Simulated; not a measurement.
# Si$_{2}$N$_{2}$H$_{8}$O: molecular dynamics (part 1 of 2)

- system: Si$_{2}$N$_{2}$H$_{8}$O
- method: RKS r2SCAN/6-31G

It belongs to a series of runs on one base structure; here: dynamics from the last frame of an earlier run. Figures and captions count atoms from 1; the log counts them from 0 in places.

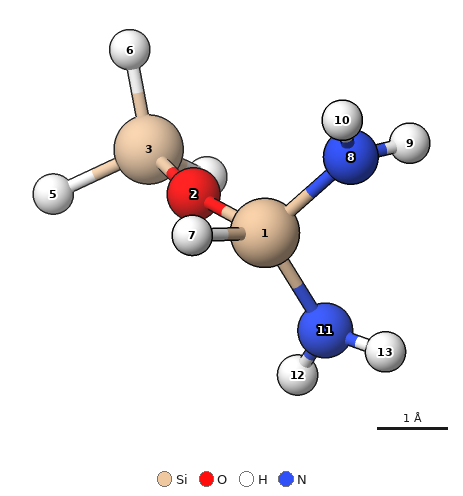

**Figure 1.** The structure as given in the input (ball-and-stick view, seen at a tilt; atoms are numbered from 1 in the order of the input).

### Key numbers

| quantity | value |
| --- | --- |
| outcome | finished |
| mean temperature over the second half | 461 K |
| trajectory | 100 steps, 50 fs |
| ensemble | nvt_langevin |
| temperature in the input | 700.0 K |
| time step | 0.5 fs |
| potential energy (last step) | −20906.5604 eV |
| mean-field energy (last step) | −20906.5604 eV |
| largest force (length of the vector) (last step) | 2.185 eV/Å |
| hardware | 1 thread of Arm Neoverse V2, 24 GiB of memory available, shared host |
| wall time | 11 min |
| peak memory | 0.13 GiB |

### Notes

So short a trajectory is not equilibrated. The logged temperature at the start can lie below the typed one, since it is counted over all degrees of freedom. The temperature stays far from the 700 K of the thermostat over the second half: the run isn't equilibrated.

### Input
```yaml
crystal:
  periodic: [false, false, false]
  atoms:
    - { symbol: Si, position_ang: [-0.113958, -0.036786, -0.077696] }
    - { symbol: O, position_ang: [-0.572898, -0.260694, 1.55366] }
    - { symbol: Si, position_ang: [-1.392648, -0.422545, 2.99227] }
    - { symbol: H, position_ang: [-2.724187, -1.239815, 2.817408] }
    - { symbol: H, position_ang: [-0.58667, -1.306521, 3.967845] }
    - { symbol: H, position_ang: [-1.566397, 0.853022, 3.695258] }
    - { symbol: H, position_ang: [1.332256, 0.289508, 0.189972] }
    - { symbol: "N", position_ang: [-0.759056, 1.357357, -0.916789] }
    - { symbol: H, position_ang: [-1.710908, 1.408285, -1.250642] }
    - { symbol: H, position_ang: [-0.202739, 2.201007, -1.047883] }
    - { symbol: "N", position_ang: [-0.720799, -1.456874, -0.960951] }
    - { symbol: H, position_ang: [-0.779243, -2.378901, -0.564552] }
    - { symbol: H, position_ang: [-0.846679, -1.416425, -1.96461] }
basis:
  gaussian: { orbitals: "6-31G" }
hamiltonian:
  xc: r2scan
md:
  timestep: 0.5
  n_steps: 100
  ensemble: nvt_langevin
  temperature: 700.0
  initial_velocities: maxwell_boltzmann
  seed: 739581
  friction: 0.005
```

Launched with:
```bash
dft run input.yaml --threads 1 --pin off --max-ram 2048MiB --backend cpu --events-out ev --progress --plain --runs-dir out
```

### What the program printed
```
Engine: dft, aarch64-unknown-linux-gnu
Functional definition: r2SCAN
  parameter k0 = 0.174
  parameter k1 = 0.065
  parameter a1 = 4.9479
  exchange = r2scan_x(k0 = k0, k1 = k1, a1 = a1)
  correlation = r2scan_c
939 factors; integrals over basis functions are off by at most 1.6e-4 eV
mean field evaluation 1: about -20891.6260 eV, gradient 8.9e1 eV
mean field evaluation 2: about -20851.7827 eV, gradient 1.6e2 eV
mean field evaluation 4: about -20906.4682 eV, gradient 1.4e1 eV
mean field evaluation 8: about -20906.8650 eV, gradient 1.7e-1 eV
mean field -20906.86508872 eV, -768.3131208283 hartree, gradient 3.7e-5 eV, S^2 0.000000; 0 other end points of the search recorded, 0 dependent functions left out
the calculation of the forces begins
reference -20906.86510038 eV, -768.3131212567 hartree; 29, 29 occupied and 40, 40 virtual orbitals, 939 factors
md step     0: t =     0.00 fs  T =   646.2 K  F+E_penalty+E_count = -20906.86508872 eV  E_kin = 1.085784 eV  (24 SCF iters)
these checks for a lower state are left out or cut short: starts, cluster_reference, orbital_swaps, neighbouring_geometries, increment
939 factors; integrals over basis functions are off by at most 1.7e-4 eV
mean field evaluation 16: about -20906.8450 eV, gradient 1.5e0 eV
mean field -20906.84228337 eV, -768.3122827471 hartree, gradient 2.3e-5 eV, S^2 0.000000; 0 other end points of the search recorded, 0 dependent functions left out
the calculation of the forces begins
reference -20906.84229500 eV, -768.3122831747 hartree; 29, 29 occupied and 40, 40 virtual orbitals, 939 factors
md step     1: t =     0.50 fs  T =   628.9 K  F+E_penalty+E_count = -20906.84228337 eV  E_kin = 1.056848 eV  (27 SCF iters)
[... from here on the SCF iterations and repeated set-up lines of each step are left out, up to the last step ...]
md step     2: t =     1.00 fs  T =   569.6 K  F+E_penalty+E_count = -20906.77955112 eV  E_kin = 0.957083 eV  (27 SCF iters)
md step     3: t =     1.50 fs  T =   547.5 K  F+E_penalty+E_count = -20906.69605247 eV  E_kin = 0.920065 eV  (27 SCF iters)
md step     4: t =     2.00 fs  T =   519.4 K  F+E_penalty+E_count = -20906.61538646 eV  E_kin = 0.872816 eV  (27 SCF iters)
md step     5: t =     2.50 fs  T =   475.6 K  F+E_penalty+E_count = -20906.56372457 eV  E_kin = 0.799249 eV  (28 SCF iters)
md step     6: t =     3.00 fs  T =   468.1 K  F+E_penalty+E_count = -20906.55245508 eV  E_kin = 0.786622 eV  (28 SCF iters)
md step     7: t =     3.50 fs  T =   476.5 K  F+E_penalty+E_count = -20906.56652756 eV  E_kin = 0.800620 eV  (28 SCF iters)
md step     8: t =     4.00 fs  T =   494.9 K  F+E_penalty+E_count = -20906.58053663 eV  E_kin = 0.831677 eV  (28 SCF iters)
md step     9: t =     4.50 fs  T =   478.7 K  F+E_penalty+E_count = -20906.57403897 eV  E_kin = 0.804422 eV  (28 SCF iters)
md step    10: t =     5.00 fs  T =   469.1 K  F+E_penalty+E_count = -20906.53967912 eV  E_kin = 0.788232 eV  (28 SCF iters)
md step    11: t =     5.50 fs  T =   418.5 K  F+E_penalty+E_count = -20906.48136185 eV  E_kin = 0.703262 eV  (28 SCF iters)
md step    12: t =     6.00 fs  T =   384.4 K  F+E_penalty+E_count = -20906.42082580 eV  E_kin = 0.646004 eV  (28 SCF iters)
md step    13: t =     6.50 fs  T =   348.4 K  F+E_penalty+E_count = -20906.38094214 eV  E_kin = 0.585413 eV  (28 SCF iters)
md step    14: t =     7.00 fs  T =   359.2 K  F+E_penalty+E_count = -20906.38059678 eV  E_kin = 0.603635 eV  (28 SCF iters)
md step    15: t =     7.50 fs  T =   391.2 K  F+E_penalty+E_count = -20906.42562518 eV  E_kin = 0.657393 eV  (28 SCF iters)
md step    16: t =     8.00 fs  T =   417.9 K  F+E_penalty+E_count = -20906.49590944 eV  E_kin = 0.702278 eV  (28 SCF iters)
md step    17: t =     8.50 fs  T =   442.9 K  F+E_penalty+E_count = -20906.55979180 eV  E_kin = 0.744260 eV  (26 SCF iters)
md step    18: t =     9.00 fs  T =   460.7 K  F+E_penalty+E_count = -20906.59051083 eV  E_kin = 0.774191 eV  (28 SCF iters)
md step    19: t =     9.50 fs  T =   429.7 K  F+E_penalty+E_count = -20906.57288001 eV  E_kin = 0.722053 eV  (28 SCF iters)
md step    20: t =    10.00 fs  T =   429.0 K  F+E_penalty+E_count = -20906.51725333 eV  E_kin = 0.720928 eV  (28 SCF iters)
md step    21: t =    10.50 fs  T =   375.4 K  F+E_penalty+E_count = -20906.45102546 eV  E_kin = 0.630782 eV  (28 SCF iters)
md step    22: t =    11.00 fs  T =   363.5 K  F+E_penalty+E_count = -20906.40531725 eV  E_kin = 0.610887 eV  (28 SCF iters)
md step    23: t =    11.50 fs  T =   356.2 K  F+E_penalty+E_count = -20906.39754683 eV  E_kin = 0.598607 eV  (28 SCF iters)
md step    24: t =    12.00 fs  T =   381.0 K  F+E_penalty+E_count = -20906.42832635 eV  E_kin = 0.640221 eV  (28 SCF iters)
md step    25: t =    12.50 fs  T =   441.2 K  F+E_penalty+E_count = -20906.48030164 eV  E_kin = 0.741466 eV  (28 SCF iters)
md step    26: t =    13.00 fs  T =   468.1 K  F+E_penalty+E_count = -20906.52307833 eV  E_kin = 0.786536 eV  (28 SCF iters)
md step    27: t =    13.50 fs  T =   470.3 K  F+E_penalty+E_count = -20906.53384404 eV  E_kin = 0.790365 eV  (28 SCF iters)
md step    28: t =    14.00 fs  T =   467.0 K  F+E_penalty+E_count = -20906.51075996 eV  E_kin = 0.784793 eV  (28 SCF iters)
md step    29: t =    14.50 fs  T =   432.6 K  F+E_penalty+E_count = -20906.45928039 eV  E_kin = 0.727007 eV  (28 SCF iters)
md step    30: t =    15.00 fs  T =   395.1 K  F+E_penalty+E_count = -20906.39957124 eV  E_kin = 0.663835 eV  (28 SCF iters)
md step    31: t =    15.50 fs  T =   377.4 K  F+E_penalty+E_count = -20906.36235102 eV  E_kin = 0.634218 eV  (28 SCF iters)
md step    32: t =    16.00 fs  T =   373.0 K  F+E_penalty+E_count = -20906.36999999 eV  E_kin = 0.626748 eV  (28 SCF iters)
md step    33: t =    16.50 fs  T =   398.4 K  F+E_penalty+E_count = -20906.43387889 eV  E_kin = 0.669506 eV  (28 SCF iters)
md step    34: t =    17.00 fs  T =   451.0 K  F+E_penalty+E_count = -20906.52736089 eV  E_kin = 0.757790 eV  (28 SCF iters)
md step    35: t =    17.50 fs  T =   504.0 K  F+E_penalty+E_count = -20906.61059516 eV  E_kin = 0.846843 eV  (28 SCF iters)
md step    36: t =    18.00 fs  T =   520.0 K  F+E_penalty+E_count = -20906.64718466 eV  E_kin = 0.873836 eV  (26 SCF iters)
md step    37: t =    18.50 fs  T =   533.1 K  F+E_penalty+E_count = -20906.62164056 eV  E_kin = 0.895766 eV  (28 SCF iters)
md step    38: t =    19.00 fs  T =   483.8 K  F+E_penalty+E_count = -20906.54676224 eV  E_kin = 0.812938 eV  (28 SCF iters)
md step    39: t =    19.50 fs  T =   433.3 K  F+E_penalty+E_count = -20906.45961425 eV  E_kin = 0.728126 eV  (28 SCF iters)
md step    40: t =    20.00 fs  T =   403.9 K  F+E_penalty+E_count = -20906.40639720 eV  E_kin = 0.678737 eV  (27 SCF iters)
md step    41: t =    20.50 fs  T =   397.4 K  F+E_penalty+E_count = -20906.41560109 eV  E_kin = 0.667750 eV  (27 SCF iters)
md step    42: t =    21.00 fs  T =   445.7 K  F+E_penalty+E_count = -20906.47607374 eV  E_kin = 0.748974 eV  (27 SCF iters)
md step    43: t =    21.50 fs  T =   518.5 K  F+E_penalty+E_count = -20906.54990027 eV  E_kin = 0.871332 eV  (27 SCF iters)
md step    44: t =    22.00 fs  T =   556.0 K  F+E_penalty+E_count = -20906.59625473 eV  E_kin = 0.934346 eV  (27 SCF iters)
md step    45: t =    22.50 fs  T =   554.5 K  F+E_penalty+E_count = -20906.59307992 eV  E_kin = 0.931733 eV  (27 SCF iters)
md step    46: t =    23.00 fs  T =   542.9 K  F+E_penalty+E_count = -20906.53781453 eV  E_kin = 0.912343 eV  (27 SCF iters)
md step    47: t =    23.50 fs  T =   514.1 K  F+E_penalty+E_count = -20906.44349510 eV  E_kin = 0.863921 eV  (27 SCF iters)
md step    48: t =    24.00 fs  T =   426.9 K  F+E_penalty+E_count = -20906.34210376 eV  E_kin = 0.717414 eV  (27 SCF iters)
md step    49: t =    24.50 fs  T =   391.1 K  F+E_penalty+E_count = -20906.28462759 eV  E_kin = 0.657253 eV  (27 SCF iters)
md step    50: t =    25.00 fs  T =   396.6 K  F+E_penalty+E_count = -20906.29686522 eV  E_kin = 0.666493 eV  (27 SCF iters)
md step    51: t =    25.50 fs  T =   448.3 K  F+E_penalty+E_count = -20906.36366533 eV  E_kin = 0.753261 eV  (27 SCF iters)
md step    52: t =    26.00 fs  T =   486.1 K  F+E_penalty+E_count = -20906.44937996 eV  E_kin = 0.816876 eV  (28 SCF iters)
md step    53: t =    26.50 fs  T =   499.2 K  F+E_penalty+E_count = -20906.51037956 eV  E_kin = 0.838889 eV  (28 SCF iters)
md step    54: t =    27.00 fs  T =   484.5 K  F+E_penalty+E_count = -20906.51739635 eV  E_kin = 0.814083 eV  (28 SCF iters)
md step    55: t =    27.50 fs  T =   475.4 K  F+E_penalty+E_count = -20906.46715973 eV  E_kin = 0.798798 eV  (26 SCF iters)
md step    56: t =    28.00 fs  T =   437.0 K  F+E_penalty+E_count = -20906.37517710 eV  E_kin = 0.734299 eV  (28 SCF iters)
md step    57: t =    28.50 fs  T =   377.7 K  F+E_penalty+E_count = -20906.28055134 eV  E_kin = 0.634663 eV  (28 SCF iters)
md step    58: t =    29.00 fs  T =   350.3 K  F+E_penalty+E_count = -20906.23199600 eV  E_kin = 0.588669 eV  (27 SCF iters)
md step    59: t =    29.50 fs  T =   365.6 K  F+E_penalty+E_count = -20906.25734365 eV  E_kin = 0.614414 eV  (27 SCF iters)
md step    60: t =    30.00 fs  T =   379.3 K  F+E_penalty+E_count = -20906.34014647 eV  E_kin = 0.637306 eV  (27 SCF iters)
md step    61: t =    30.50 fs  T =   434.9 K  F+E_penalty+E_count = -20906.43964399 eV  E_kin = 0.730881 eV  (27 SCF iters)
md step    62: t =    31.00 fs  T =   485.3 K  F+E_penalty+E_count = -20906.51786944 eV  E_kin = 0.815516 eV  (27 SCF iters)
md step    63: t =    31.50 fs  T =   500.1 K  F+E_penalty+E_count = -20906.54516596 eV  E_kin = 0.840386 eV  (27 SCF iters)
md step    64: t =    32.00 fs  T =   488.3 K  F+E_penalty+E_count = -20906.51059925 eV  E_kin = 0.820569 eV  (27 SCF iters)
md step    65: t =    32.50 fs  T =   451.0 K  F+E_penalty+E_count = -20906.42793519 eV  E_kin = 0.757798 eV  (27 SCF iters)
md step    66: t =    33.00 fs  T =   396.6 K  F+E_penalty+E_count = -20906.33351638 eV  E_kin = 0.666498 eV  (28 SCF iters)
md step    67: t =    33.50 fs  T =   362.6 K  F+E_penalty+E_count = -20906.27437959 eV  E_kin = 0.609278 eV  (28 SCF iters)
md step    68: t =    34.00 fs  T =   380.5 K  F+E_penalty+E_count = -20906.28409546 eV  E_kin = 0.639377 eV  (28 SCF iters)
md step    69: t =    34.50 fs  T =   413.0 K  F+E_penalty+E_count = -20906.35141565 eV  E_kin = 0.694079 eV  (27 SCF iters)
md step    70: t =    35.00 fs  T =   484.2 K  F+E_penalty+E_count = -20906.43556966 eV  E_kin = 0.813655 eV  (27 SCF iters)
md step    71: t =    35.50 fs  T =   514.1 K  F+E_penalty+E_count = -20906.49167280 eV  E_kin = 0.863860 eV  (28 SCF iters)
md step    72: t =    36.00 fs  T =   522.2 K  F+E_penalty+E_count = -20906.48997732 eV  E_kin = 0.877509 eV  (29 SCF iters)
md step    73: t =    36.50 fs  T =   463.3 K  F+E_penalty+E_count = -20906.43397934 eV  E_kin = 0.778552 eV  (28 SCF iters)
md step    74: t =    37.00 fs  T =   417.6 K  F+E_penalty+E_count = -20906.35550809 eV  E_kin = 0.701671 eV  (25 SCF iters)
md step    75: t =    37.50 fs  T =   384.6 K  F+E_penalty+E_count = -20906.28908284 eV  E_kin = 0.646222 eV  (28 SCF iters)
md step    76: t =    38.00 fs  T =   379.4 K  F+E_penalty+E_count = -20906.27047044 eV  E_kin = 0.637518 eV  (29 SCF iters)
md step    77: t =    38.50 fs  T =   374.2 K  F+E_penalty+E_count = -20906.30895340 eV  E_kin = 0.628835 eV  (29 SCF iters)
md step    78: t =    39.00 fs  T =   414.1 K  F+E_penalty+E_count = -20906.38549388 eV  E_kin = 0.695929 eV  (29 SCF iters)
md step    79: t =    39.50 fs  T =   469.0 K  F+E_penalty+E_count = -20906.47143793 eV  E_kin = 0.788036 eV  (28 SCF iters)
md step    80: t =    40.00 fs  T =   505.0 K  F+E_penalty+E_count = -20906.53677923 eV  E_kin = 0.848670 eV  (29 SCF iters)
md step    81: t =    40.50 fs  T =   523.1 K  F+E_penalty+E_count = -20906.56360849 eV  E_kin = 0.878980 eV  (28 SCF iters)
md step    82: t =    41.00 fs  T =   504.4 K  F+E_penalty+E_count = -20906.54445463 eV  E_kin = 0.847665 eV  (28 SCF iters)
md step    83: t =    41.50 fs  T =   467.1 K  F+E_penalty+E_count = -20906.48551524 eV  E_kin = 0.784932 eV  (28 SCF iters)
md step    84: t =    42.00 fs  T =   423.3 K  F+E_penalty+E_count = -20906.41909145 eV  E_kin = 0.711347 eV  (28 SCF iters)
md step    85: t =    42.50 fs  T =   429.6 K  F+E_penalty+E_count = -20906.38671698 eV  E_kin = 0.721901 eV  (28 SCF iters)
md step    86: t =    43.00 fs  T =   469.4 K  F+E_penalty+E_count = -20906.41189176 eV  E_kin = 0.788827 eV  (28 SCF iters)
md step    87: t =    43.50 fs  T =   531.3 K  F+E_penalty+E_count = -20906.48050833 eV  E_kin = 0.892868 eV  (28 SCF iters)
md step    88: t =    44.00 fs  T =   582.9 K  F+E_penalty+E_count = -20906.55133463 eV  E_kin = 0.979421 eV  (28 SCF iters)
md step    89: t =    44.50 fs  T =   608.9 K  F+E_penalty+E_count = -20906.58541816 eV  E_kin = 1.023153 eV  (28 SCF iters)
md step    90: t =    45.00 fs  T =   581.7 K  F+E_penalty+E_count = -20906.56183906 eV  E_kin = 0.977526 eV  (28 SCF iters)
md step    91: t =    45.50 fs  T =   525.3 K  F+E_penalty+E_count = -20906.49468499 eV  E_kin = 0.882669 eV  (28 SCF iters)
md step    92: t =    46.00 fs  T =   467.8 K  F+E_penalty+E_count = -20906.41373552 eV  E_kin = 0.786058 eV  (27 SCF iters)
md step    93: t =    46.50 fs  T =   421.1 K  F+E_penalty+E_count = -20906.35143743 eV  E_kin = 0.707637 eV  (28 SCF iters)
md step    94: t =    47.00 fs  T =   409.2 K  F+E_penalty+E_count = -20906.33966265 eV  E_kin = 0.687544 eV  (28 SCF iters)
```
